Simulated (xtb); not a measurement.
# Two attempts at C3H6NSi− (SMILES CC#C[SiH-]N)

Aim: an optimisation with harmonic vibrations of C3H6NSi− at GFN2-xTB.

The results are computed with xtb 6.7.1.

2 further runs of the same task are left out: 1 that didn't finish, 1 set aside as unsound or not needed.

**1. Starting point**

C3H6NSi−: 11 atoms, total charge -1, spin state singlet. SMILES: `CC#C[SiH-]N`. Geometry: relaxed at GFN2-xTB. This is one conformer, not always the lowest. The run starts from this shape.

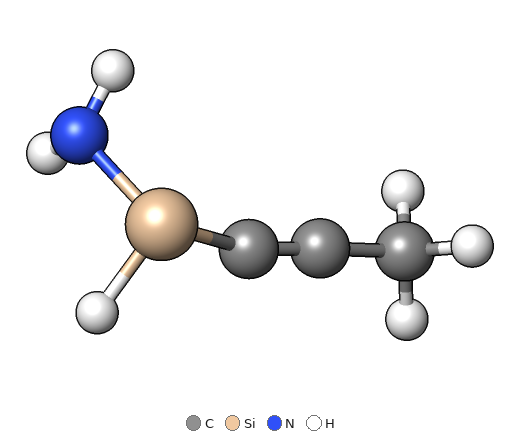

Viewed from a chosen angle; carbon grey, silicon light orange, nitrogen blue, hydrogen white.

**2. First attempt**

Contents of .CHRG:

```
-1
```

Contents of .UHF:

```
0
```

Contents of input.xyz:

```xyz
11

C     -0.266560    -2.221290     1.119420
C     -0.040080    -0.830050     0.727620
C      0.104090     0.335900     0.428980
Si     0.849780     1.961320    -0.134370
N      0.346970     2.136360    -1.846350
H     -1.099510    -2.304420     1.829510
H      0.625870    -2.647940     1.596400
H     -0.507100    -2.836530     0.243990
H     -0.156640     2.911630     0.484940
H      0.798570     1.447770    -2.438370
H     -0.655380     2.047240    -2.011780
```

The run is started by

```sh
xtb input.xyz --gfn 1 --ohess vtight -P 1 | tee input.out
```

Standard output:

```text
* xtb version 6.7.1
   ID    Z sym.   atoms
    1    6 C      1-3
    2   14 Si     4
    3    7 N      5
    4    1 H      6-11

           -------------------------------------------------
          |                Calculation Setup                |
           -------------------------------------------------

          program call               : xtb input.xyz --gfn 1 --ohess vtight -P 1
          coordinate file            : input.xyz
          omp threads                :                     1

           -------------------------------------------------
          |                 G F N 1 - x T B                 |
           -------------------------------------------------

[... 2 lines left out ...]
        zeta-weighting                 0.000000
[... 33 lines left out ...]
          :  -> SCF convergence          0.1000000E-05 Eh   :
          :  -> wf. convergence          0.2000000E-04 e    :
[... 12 lines left out ...]
   *** convergence criteria cannot be satisfied within 250 iterations ***
[... 16 lines left out ...]
 SCC (total)                   0 d,  0 h,  0 min,  0.297 sec
 SCC setup                      ...        0 min,  0.000 sec (  0.020%)
 Dispersion                     ...        0 min,  0.000 sec (  0.010%)
 classical contributions        ...        0 min,  0.000 sec (  0.002%)
 integral evaluation            ...        0 min,  0.001 sec (  0.503%)
 iterations                     ...        0 min,  0.293 sec ( 98.532%)
 molecular gradient             ...        0 min,  0.003 sec (  0.893%)
 printout                       ...        0 min,  0.000 sec (  0.037%)

########################################################################
[ERROR] Program stopped due to fatal error
-3- Single point calculation terminated
-2- xtb_calculator_singlepoint: Electronic structure method terminated
-1- scf: Self consistent charge iterator did not converge
########################################################################
```

Standard error:

```text
ERROR STOP
Error termination. Backtrace:
abnormal termination of xtb
```

It took 0.31 s on 1 thread of Arm Neoverse V2, shared host.

**3. Reading the log**

No converged result was reached.

The log says `1- scf: Self consistent charge iterator did not converge`. In place of `xtb input.xyz --gfn 1 --ohess vtight -P 1 | tee input.out` the sound input has `xtb mol.xyz --ohess vtight --chrg -1 -u 0 > xtb.out 2> xtb.err`. These settings are changed for another try; the log doesn't prove which change is needed.

**4. Try two**

Contents of mol.xyz:

```xyz
11

C     -0.266560    -2.221290     1.119420
C     -0.040080    -0.830050     0.727620
C      0.104090     0.335900     0.428980
Si     0.849780     1.961320    -0.134370
N      0.346970     2.136360    -1.846350
H     -1.099510    -2.304420     1.829510
H      0.625870    -2.647940     1.596400
H     -0.507100    -2.836530     0.243990
H     -0.156640     2.911630     0.484940
H      0.798570     1.447770    -2.438370
H     -0.655380     2.047240    -2.011780
```

The run is started by

```sh
xtb mol.xyz --ohess vtight --chrg -1 -u 0 > xtb.out 2> xtb.err
```

Standard output, shortened:

```text
* xtb version 6.7.1
[...]
          :  # basis functions                  32          :
[...]
          :  # electrons                        28          :
[...]
          :  Hamiltonian                  GFN2-xTB          :
[...]
          :  net charge                         -1          :
          :  unpaired electrons                  0          :
[...]
   *** convergence criteria satisfied after 13 iterations ***
[...]
   *** GEOMETRY OPTIMIZATION CONVERGED AFTER 7 ITERATIONS ***
[...]
   *** convergence criteria satisfied after 3 iterations ***
[...]
         ::                     SUMMARY                     ::
         :::::::::::::::::::::::::::::::::::::::::::::::::::::
         :: total energy             -14.182151975437 Eh    ::
         :: gradient norm              0.000050295808 Eh/a0 ::
         :: HOMO-LUMO gap              2.761823158843 eV    ::
         ::.................................................::
         :: SCC energy               -14.419817261039 Eh    ::
         :: -> isotropic ES            0.138395022416 Eh    ::
         :: -> anisotropic ES          0.002214598754 Eh    ::
         :: -> anisotropic XC          0.003485206481 Eh    ::
         :: -> dispersion             -0.007542713973 Eh    ::
         :: repulsion energy           0.237665285602 Eh    ::
         :: add. restraining           0.000000000000 Eh    ::
         :: total charge              -1.000000000000 e     ::
         :::::::::::::::::::::::::::::::::::::::::::::::::::::
[...]
        14        2.0000           -0.0666398              -1.8134 (HOMO)
        15                          0.0348554               0.9485 (LUMO)
[...]
molecular dipole:
                 x           y           z       tot (Debye)
 q only:       -0.038      -2.197       0.528
   full:       -1.213      -2.941       0.114       8.092
molecular quadrupole (traceless):
[...]
          | TOTAL ENERGY              -14.182151975448 Eh   |
          | TOTAL ENTHALPY            -14.096449485398 Eh   |
          | TOTAL FREE ENERGY         -14.138298311768 Eh   |
          | GRADIENT NORM               0.000050460815 Eh/α |
[...]
```

Standard error:

```text
normal termination of xtb
```

It also wrote vibspectrum:

```text
$vibrational spectrum
#  mode     symmetry     wave number   IR intensity    selection rules
#                         cm**(-1)      (km*mol⁻¹)        IR
     1                      -0.00         0.00000          -
     2                      -0.00         0.00000          -
     3                       0.00         0.00000          -
     4                       0.00         0.00000          -
     5                       0.00         0.00000          -
     6                       0.00         0.00000          -
     7        a              5.06         0.25630         YES
     8        a             64.40         0.88013         YES
     9        a            127.38         6.34870         YES
    10        a            213.57        24.66369         YES
    11        a            232.79         8.29438         YES
    12        a            264.48         1.19291         YES
    13        a            315.76         2.60664         YES
    14        a            496.70        12.42753         YES
    15        a            626.14       103.42959         YES
    16        a            643.75       117.74881         YES
    17        a            707.17       166.95682         YES
    18        a            758.38        45.79443         YES
    19        a            893.22       117.40696         YES
    20        a           1018.08        13.65949         YES
    21        a           1021.35         1.15637         YES
    22        a           1032.29        12.80392         YES
    23        a           1387.72        63.77253         YES
    24        a           1495.38         0.65135         YES
    25        a           1500.24         1.14804         YES
    26        a           1616.58        42.78102         YES
    27        a           1670.92      1175.98807         YES
    28        a           2224.49       100.41327         YES
    29        a           2864.65       122.58919         YES
    30        a           2884.95       143.75335         YES
    31        a           2914.27       191.00160         YES
    32        a           3276.23       165.90028         YES
    33        a           3409.48        71.51058         YES
$end
```

It also wrote xtbopt.xyz:

```text
11
 energy: -14.182151975437 gnorm: 0.000050295808 xtb: 6.7.1 (unknown-commit)
C           -0.26759890032393       -2.22221548318110        1.12230689046381
C           -0.03598496374036       -0.83374108486752        0.72503542042812
C            0.11094498256539        0.33031121021374        0.42108533708793
Si           0.85006815249222        1.96050928922619       -0.13711594433841
N            0.34450911667073        2.14216162482875       -1.84699424113103
H           -1.10238172357830       -2.29891296330419        1.83073547317698
H            0.62220091696932       -2.64927756160399        1.60349781003597
H           -0.50829221349307       -2.84078388791624        0.24945112354092
H           -0.15887301116500        2.90323799622200        0.48971620005149
H            0.80210928327161        1.46374213944504       -2.44503623178411
H           -0.65669163975587        2.04495872086746       -2.01269183754910
```

Wall time 0.25 s (1 thread of Arm Neoverse V2, shared host).

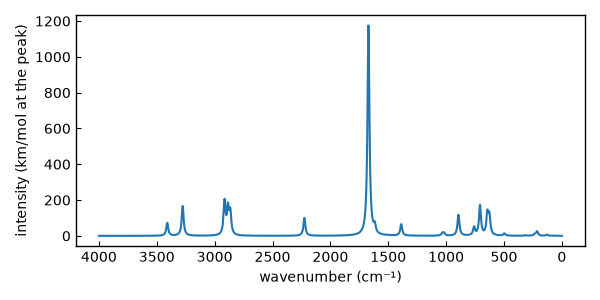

Harmonic infrared spectrum, unscaled, lines broadened by 10 cm⁻¹.

**5. Results**

Level: GFN2-xTB.

| quantity | value |
| --- | --- |
| total energy at the end | -14.18215 Eh |
| HOMO energy | -1.81 eV |
| LUMO energy | 0.95 eV |
| HOMO–LUMO gap | 2.76 eV |
| dispersion energy | -19.80 kJ/mol |
| mean polarisability (D4 model) | 85.1 bohr³ |
| lowest harmonic wavenumber | 5 cm⁻¹ |
| highest harmonic wavenumber | 3409 cm⁻¹ |
| zero-point energy | 201.4 kJ/mol |

In words: All 27 modes are real, though the softest (5 cm⁻¹) is within numerical noise.
